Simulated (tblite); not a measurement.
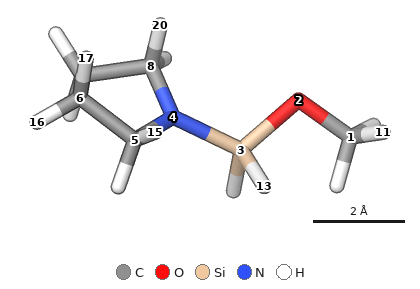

*The starting structure (stick view, seen at a tilt; atoms are numbered from 1 in the order of the input).*

Bond lengths as drawn: C–C 1.53 Å, C–H 1.10 to 1.12 Å, C–N 1.40 to 1.41 Å, C–O 1.42 Å, H–Si 1.47 to 1.48 Å, N–Si 1.71 Å and O–Si 1.72 Å.

# C5H13NOSi: geometry relaxation (part 1 of 2)

C5H13NOSi, computed with GFN2-xTB geometry optimisation, gas phase (tblite 0.8.0).

It belongs to a series of runs on one base structure; here: H on Si replaced by N-pyrrolidinyl.

## The input
```
{"job": {"kind": "relax", "xc": "GFN2-xTB", "basis": "xTB"}, "charge": 0, "multiplicity": 1}
C      3.631200     0.702600     0.253600
O      2.279000     1.077700     0.446200
Si     1.364800    -0.271200    -0.108600
N     -0.324700    -0.158700     0.117700
C     -1.120100    -1.268400     0.459000
C     -2.532700    -0.684600     0.487700
C     -2.408000     0.508900    -0.454200
C     -1.035400     1.035100    -0.019100
H      4.175000     1.525500    -0.269300
H      3.686000    -0.204400    -0.387100
H      4.140300     0.469800     1.194700
H      1.661600    -0.416600    -1.550900
H      1.917200    -1.453600     0.578200
H     -1.124000    -2.116000    -0.248500
H     -0.905100    -1.589100     1.500700
H     -3.285100    -1.413600     0.136400
H     -2.775000    -0.318800     1.519800
H     -2.296900     0.101100    -1.466300
H     -3.209200     1.246400    -0.318800
H     -1.209600     1.465100     1.000700
H     -0.638300     1.779900    -0.717500
```

The first line tells a small driver script what to run in tblite; the rest is the geometry in Å.

Command:
```bash
OMP_NUM_THREADS=1 python <driver script> task.json out
```

## Log
```
step      E/eV     max force
  0    -710.30550    3.357
  1    -710.57373    1.417
  2    -710.66503    0.593
  3    -710.71704    0.870
  4    -710.79088    0.694
  5    -710.83258    0.519
  6    -710.87256    0.366
  7    -710.89627    0.346
  8    -710.91852    0.335
  9    -710.93771    0.326
 10    -710.95851    0.337
 11    -710.98119    0.408
 12    -711.00531    0.348
 13    -711.02478    0.272
 14    -711.03560    0.227
 15    -711.04225    0.201
 16    -711.04827    0.161
 17    -711.05306    0.160
 18    -711.05659    0.128
 19    -711.05962    0.124
 20    -711.06275    0.146
 21    -711.06576    0.130
 22    -711.06803    0.121
 23    -711.06961    0.109
 24    -711.07123    0.102
 25    -711.07342    0.125
 26    -711.07624    0.157
 27    -711.07934    0.141
 28    -711.08224    0.117
 29    -711.08483    0.110
 30    -711.08727    0.102
 31    -711.08964    0.114
 32    -711.09188    0.100
 33    -711.09409    0.103
 34    -711.09637    0.118
 35    -711.09876    0.117
 36    -711.10160    0.133
 37    -711.10500    0.122
 38    -711.10808    0.107
 39    -711.11025    0.104
 40    -711.11182    0.083
 41    -711.11319    0.081
 42    -711.11438    0.077
 43    -711.11521    0.061
 44    -711.11577    0.073
 45    -711.11641    0.063
 46    -711.11738    0.070
 47    -711.11867    0.083
 48    -711.11957    0.057
 49    -711.12031    0.064
 50    -711.12112    0.059
 51    -711.12208    0.077
 52    -711.12294    0.065
 53    -711.12356    0.053
 54    -711.12408    0.050
 55    -711.12464    0.060
 56    -711.12519    0.062
 57    -711.12570    0.060
 58    -711.12625    0.048
 59    -711.12699    0.081
 60    -711.12793    0.118
 61    -711.12886    0.110
 62    -711.12958    0.070
 63    -711.13020    0.063
 64    -711.13091    0.071
 65    -711.13186    0.079
 66    -711.13299    0.082
 67    -711.13407    0.064
 68    -711.13507    0.086
 69    -711.13605    0.092
 70    -711.13704    0.085
 71    -711.13823    0.074
 72    -711.13978    0.079
 73    -711.14176    0.104
 74    -711.14387    0.101
 75    -711.14613    0.123
 76    -711.14849    0.108
 77    -711.15190    0.107
 78    -711.15435    0.095
 79    -711.15547    0.088
 80    -711.15630    0.075
 81    -711.15702    0.071
 82    -711.15790    0.083
 83    -711.15885    0.078
 84    -711.15992    0.071
 85    -711.16079    0.076
 86    -711.16149    0.072
 87    -711.16197    0.065
 88    -711.16232    0.054
 89    -711.16259    0.035
 90    -711.16280    0.041
 91    -711.16297    0.039
 92    -711.16315    0.044
 93    -711.16334    0.050
 94    -711.16352    0.042
 95    -711.16367    0.029
 96    -711.16382    0.032
 97    -711.16401    0.031
 98    -711.16428    0.056
 99    -711.16465    0.055
100    -711.16508    0.048
101    -711.16556    0.050
102    -711.16610    0.068
103    -711.16668    0.081
104    -711.16712    0.056
105    -711.16740    0.031
106    -711.16757    0.034
107    -711.16773    0.048
108    -711.16791    0.039
109    -711.16804    0.023
110    -711.16811    0.018
111    -711.16815    0.019
112    -711.16819    0.014
113    -711.16821    0.008
```

## Trajectory as extended XYZ (Å, eV, eV/Å), 11 of the 114 frames kept, from step=0 to step=113
```
21
Properties=species:S:1:pos:R:3:forces:R:3 step=0 energy=-710.30550
C     3.6312    0.7026    0.2536    0.3370   0.3770  -0.6670
O     2.2790    1.0777    0.4462   -0.2890  -2.0770  -0.7560
Si    1.3648   -0.2712   -0.1086    0.2260   0.8290   0.4460
N    -0.3247   -0.1587    0.1177    3.2890  -0.3820  -0.5560
C    -1.1201   -1.2684    0.4590   -1.3600  -0.4290   1.1870
C    -2.5327   -0.6846    0.4877   -0.9650   0.0880   0.3380
C    -2.4080    0.5089   -0.4542   -0.0410   0.0040   0.0540
C    -1.0354    1.0351   -0.0191   -1.9890   0.9890   0.5990
H     4.1750    1.5255   -0.2693   -0.4080  -0.4560   0.4240
H     3.6860   -0.2044   -0.3871    0.3600   0.6490   0.3370
H     4.1403    0.4698    1.1947   -0.2650   0.1970  -0.0270
H     1.6616   -0.4166   -1.5509   -0.0120   0.0980   0.0260
H     1.9172   -1.4536    0.5782   -0.2840   0.0850   0.0310
H    -1.1240   -2.1160   -0.2485    0.6060   0.2930   0.2140
H    -0.9051   -1.5891    1.5007    0.2480  -0.4520  -0.6120
H    -3.2851   -1.4136    0.1364    0.2130   0.3790   0.3930
H    -2.7750   -0.3188    1.5198   -0.0150  -0.4050  -0.8460
H    -2.2969    0.1011   -1.4663   -0.4190   0.4500   0.0270
H    -3.2092    1.2464   -0.3188    0.1810  -0.3140  -0.4090
H    -1.2096    1.4651    1.0007    0.3580   0.4110  -0.5310
H    -0.6383    1.7799   -0.7175    0.2300  -0.3320   0.3280
21
Properties=species:S:1:pos:R:3:forces:R:3 step=11 energy=-710.98119
C     3.6805    0.7173    0.2298    0.0610   0.0730   0.0130
O     2.2960    0.8641    0.3371    0.0040  -0.0300   0.0380
Si    1.3653   -0.3759   -0.1572   -0.2030  -0.1150  -0.0510
N    -0.2713   -0.1172    0.2593    0.0740  -0.0170  -0.1560
C    -1.1475   -1.2616    0.5193    0.1850   0.2720   0.0190
C    -2.5718   -0.6865    0.4948    0.1340  -0.0370  -0.0560
C    -2.4321    0.5172   -0.4395    0.1250  -0.0090   0.0140
C    -1.0779    1.0734    0.0105    0.1200  -0.1890   0.1120
H     4.0988    1.6201   -0.2075    0.0430   0.1540  -0.0230
H     3.9606   -0.1335   -0.3946   -0.0320   0.0370  -0.0270
H     4.1130    0.5615    1.2177    0.0000   0.0400   0.1070
H     1.6510   -0.4670   -1.6157   -0.1550  -0.1960   0.1570
H     1.7914   -1.5771    0.5839   -0.1130  -0.0020  -0.1920
H    -1.0017   -2.0403   -0.2534   -0.1370   0.2820   0.2610
H    -0.8791   -1.6869    1.4962   -0.1750  -0.0650  -0.1990
H    -3.3032   -1.4215    0.1651    0.0060   0.0210  -0.0840
H    -2.8657   -0.3342    1.4864    0.0910  -0.0600  -0.0240
H    -2.3695    0.1889   -1.4786    0.0150  -0.0340   0.0200
H    -3.2538    1.2300   -0.3521    0.1240  -0.0280   0.0820
H    -1.1968    1.6059    0.9678   -0.0230   0.1080  -0.1800
H    -0.5953    1.7403   -0.7150   -0.1450  -0.2060   0.1710
21
Properties=species:S:1:pos:R:3:forces:R:3 step=23 energy=-711.06961
C     3.6884    0.7711    0.2425   -0.0130   0.0030  -0.0040
O     2.2947    0.7810    0.3085   -0.0430   0.0080  -0.0130
Si    1.3439   -0.4450   -0.1706    0.0340  -0.0360  -0.0150
N    -0.2501   -0.1033    0.3303   -0.0130  -0.0070  -0.0290
C    -1.1368   -1.2392    0.5397   -0.0310   0.0000   0.0040
C    -2.5580   -0.6807    0.4948   -0.0120   0.0160  -0.0090
C    -2.4032    0.5297   -0.4221    0.0170  -0.0170  -0.0180
C    -1.0444    1.0733    0.0199   -0.0110   0.0130   0.0080
H     4.0458    1.7207   -0.1601   -0.0950   0.0540  -0.0020
H     4.0580   -0.0339   -0.3932   -0.0030  -0.0280  -0.0170
H     4.1029    0.6396    1.2447   -0.0310  -0.0110   0.0170
H     1.5159   -0.6425   -1.6232    0.0050   0.0330  -0.0460
H     1.6929   -1.7071    0.4852    0.0640  -0.0270   0.0580
H    -0.9951   -1.9852   -0.2503   -0.0360   0.0050  -0.0100
H    -0.9087   -1.7239    1.4918   -0.0180   0.0100   0.0270
H    -3.2709   -1.4154    0.1236   -0.0030   0.0280  -0.0130
H    -2.8757   -0.3595    1.4878    0.0300   0.0140  -0.0070
H    -2.3598    0.2036   -1.4619    0.0400  -0.0100  -0.0260
H    -3.2086    1.2571   -0.3221    0.0560  -0.0160   0.0570
H    -1.1727    1.6801    0.9253    0.0260   0.0180   0.0540
H    -0.5675    1.6964   -0.7364    0.0380  -0.0500  -0.0180
21
Properties=species:S:1:pos:R:3:forces:R:3 step=34 energy=-711.09637
C     3.6076    0.8199    0.2422    0.0230   0.0360  -0.0080
O     2.2195    0.7325    0.2941    0.0500   0.0480  -0.0490
Si    1.3397   -0.5373   -0.1898    0.1090   0.0140   0.0430
N    -0.2324   -0.1668    0.3408   -0.0220   0.0100   0.0330
C    -1.1556   -1.2674    0.5506   -0.0430   0.0240  -0.0290
C    -2.5518   -0.6559    0.4942   -0.0510   0.0470  -0.0360
C    -2.3452    0.5554   -0.4118   -0.0400  -0.0160  -0.0350
C    -0.9684    1.0453    0.0236   -0.0160  -0.0020   0.0170
H     3.8839    1.8077   -0.1312    0.0100   0.0360   0.0290
H     4.0437    0.0652   -0.4168   -0.0380   0.0090   0.0430
H     4.0146    0.6883    1.2496    0.0170   0.0090  -0.0710
H     1.4573   -0.7066   -1.6495    0.0760  -0.0350  -0.0370
H     1.7708   -1.7642    0.4839   -0.0290  -0.0440  -0.0220
H    -1.0376   -2.0152   -0.2415   -0.0200  -0.0530   0.0390
H    -0.9495   -1.7502    1.5096   -0.0190  -0.0280  -0.0260
H    -3.2861   -1.3555    0.0996   -0.0370   0.0060   0.0420
H    -2.8647   -0.3290    1.4862   -0.0120  -0.0030  -0.0080
H    -2.3040    0.2383   -1.4541   -0.0430  -0.0200  -0.0340
H    -3.1256    1.3061   -0.2987    0.0370   0.0180  -0.0010
H    -1.0589    1.6722    0.9178    0.0160   0.0030   0.1070
H    -0.4664    1.6342   -0.7446    0.0320  -0.0600   0.0030
21
Properties=species:S:1:pos:R:3:forces:R:3 step=45 energy=-711.11641
C     3.5556    0.8880    0.2258    0.0070   0.0080  -0.0200
O     2.1718    0.7383    0.2532    0.0440  -0.0350   0.0280
Si    1.3579   -0.5938   -0.1899   -0.0260   0.0000  -0.0070
N    -0.2262   -0.2522    0.3363    0.0340   0.0050  -0.0220
C    -1.2007   -1.3064    0.5523    0.0250   0.0130  -0.0050
C    -2.5691   -0.6259    0.4889    0.0110  -0.0050   0.0090
C    -2.3054    0.5757   -0.4117    0.0250   0.0340  -0.0150
C    -0.9096    0.9946    0.0375    0.0240   0.0190   0.0200
H     3.7949    1.9001   -0.1079   -0.0110  -0.0090   0.0020
H     4.0233    0.1681   -0.4492    0.0190   0.0400  -0.0010
H     3.9639    0.7397    1.2297   -0.0130   0.0000  -0.0260
H     1.5261   -0.7736   -1.6474    0.0000  -0.0220   0.0050
H     1.8133   -1.8138    0.4771   -0.0060  -0.0080   0.0550
H    -1.1110   -2.0727   -0.2265   -0.0300  -0.0110   0.0260
H    -1.0291   -1.7870    1.5210    0.0030  -0.0150  -0.0490
H    -3.3404   -1.2903    0.1057   -0.0200  -0.0050  -0.0110
H    -2.8627   -0.2808    1.4802   -0.0120  -0.0070   0.0260
H    -2.2849    0.2678   -1.4572   -0.0010  -0.0210  -0.0280
H    -3.0378    1.3703   -0.2906   -0.0390   0.0140   0.0020
H    -0.9722    1.6101    0.9451   -0.0080  -0.0190   0.0120
H    -0.3665    1.5608   -0.7180   -0.0240   0.0260  -0.0010
21
Properties=species:S:1:pos:R:3:forces:R:3 step=56 energy=-711.12519
C     3.5459    0.9241    0.2093   -0.0070   0.0010  -0.0170
O     2.1735    0.6990    0.2449    0.0020  -0.0100   0.0170
Si    1.3708   -0.6456   -0.1796   -0.0530  -0.0010  -0.0200
N    -0.2272   -0.2888    0.2936    0.0340   0.0170   0.0090
C    -1.2227   -1.3182    0.5333    0.0380   0.0000   0.0020
C    -2.5772   -0.6063    0.4872    0.0160  -0.0260   0.0020
C    -2.2909    0.5940   -0.4080    0.0160   0.0150  -0.0110
C    -0.8882    0.9802    0.0475    0.0040   0.0200   0.0080
H     3.7195    1.9594   -0.0929    0.0110  -0.0110  -0.0030
H     4.0528    0.2564   -0.4909   -0.0290   0.0170  -0.0210
H     3.9746    0.7693    1.2034   -0.0170  -0.0040  -0.0020
H     1.5587   -0.8653   -1.6313    0.0190  -0.0260   0.0530
H     1.8041   -1.8400    0.5484    0.0080  -0.0060   0.0130
H    -1.1694   -2.0962   -0.2371    0.0210   0.0220  -0.0260
H    -1.0467   -1.8020    1.4993   -0.0020   0.0080  -0.0060
H    -3.3626   -1.2503    0.0980   -0.0320  -0.0080   0.0130
H    -2.8595   -0.2655    1.4838   -0.0070  -0.0080  -0.0010
H    -2.2696    0.2799   -1.4522    0.0030   0.0150  -0.0260
H    -3.0120    1.4003   -0.2939   -0.0160   0.0110   0.0210
H    -0.9380    1.5604    0.9793   -0.0210  -0.0100   0.0060
H    -0.3449    1.5719   -0.6878    0.0140  -0.0170  -0.0130
```

Time and hardware: the GFN2-xTB geometry optimisation behind this (21 atoms in its input) took 1.6 s on one thread of Arm Neoverse N1, with a peak memory of 0.18 GiB. The host was shared with other jobs, which can slow a run.
